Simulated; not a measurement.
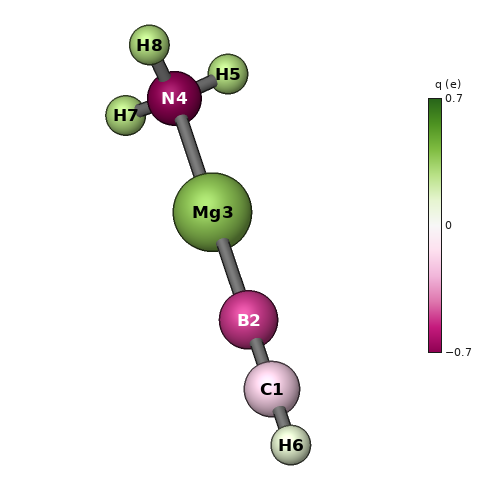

Atoms are coloured by their Mulliken charges. The computed structure is the end point of a PBE0-D4/def2-TZVP optimisation. No frequency run is at hand to confirm it as a minimum. Properties computed with RKS PBE0-D4/def2-TZVP.

Give the Mulliken charges atom by atom.

```csv
atom,value (e)
C1,−0.19
B2,−0.51
Mg3,0.38
N4,−0.70
H5,0.29
H6,0.14
H7,0.29
H8,0.29
```

Mulliken values depend strongly on the basis set and can even reverse the polarity of a bond.

Run time: the PBE0-D4/def2-TZVP run behind this (8 atoms in its input) took 27 s of wall time on 2 threads of AMD EPYC 7B13. The host was shared, so the time is rough. The program was a development build.
